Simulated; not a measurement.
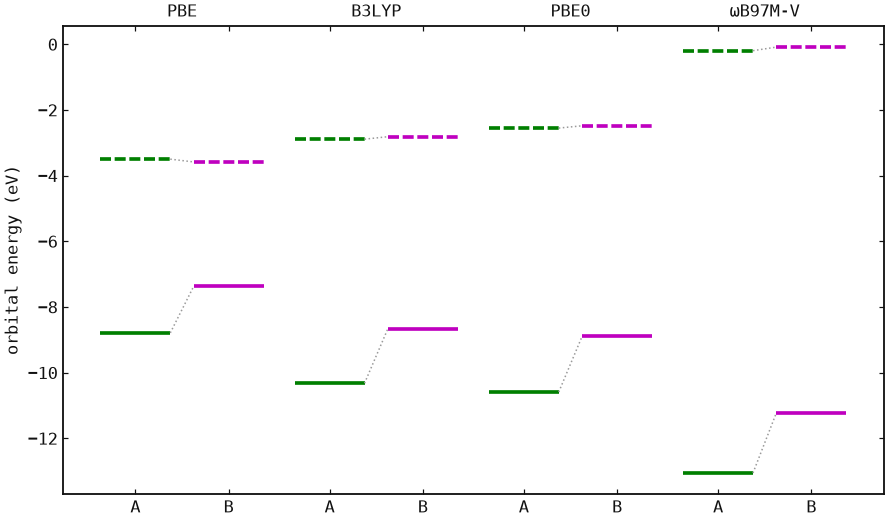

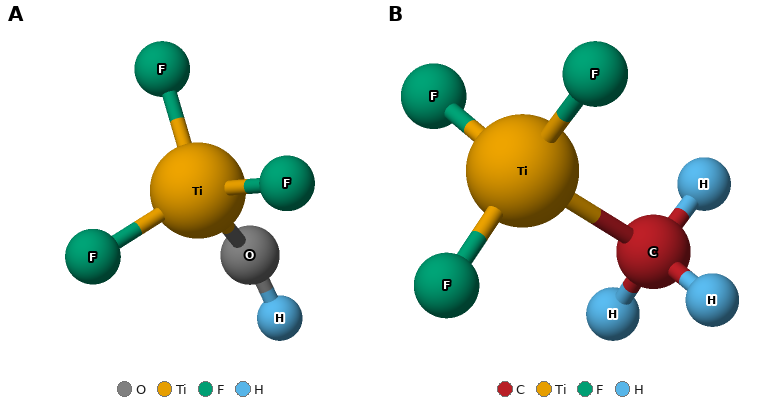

One change: A, TiHOF₃ (SMILES [OH][Ti]([F])([F])[F]), becomes B, CH₃F₃Ti (SMILES [CH3][Ti]([F])([F])[F]). OH on Ti is replaced by CH₃. HOMO (solid) and LUMO (dashed) computed in def2-TZVPP at PBE0-D4/def2-TZVP geometries, both minima by their frequencies, gas phase.

### What does the change do to HOMO and LUMO?

PBE: the HOMO rises by 1.41 eV, the LUMO falls by 0.09 eV, and the separation goes from 5.29 to 3.79 eV. B3LYP: the HOMO rises by 1.66 eV, the LUMO rises by 0.08 eV, and the separation goes from 7.43 to 5.85 eV. PBE0: the HOMO rises by 1.69 eV, the LUMO rises by 0.07 eV, and the separation goes from 8.04 to 6.41 eV. ωB97M-V: the HOMO rises by 1.83 eV, the LUMO rises by 0.11 eV, and the separation goes from 12.86 to 11.14 eV.

### Do the functionals agree on the effect?

Not on every direction; the HOMO shift lies between 1.41 and 1.83 eV and the LUMO shift between −0.09 and 0.11 eV, while the separations themselves differ by up to 7.6 eV between functionals.
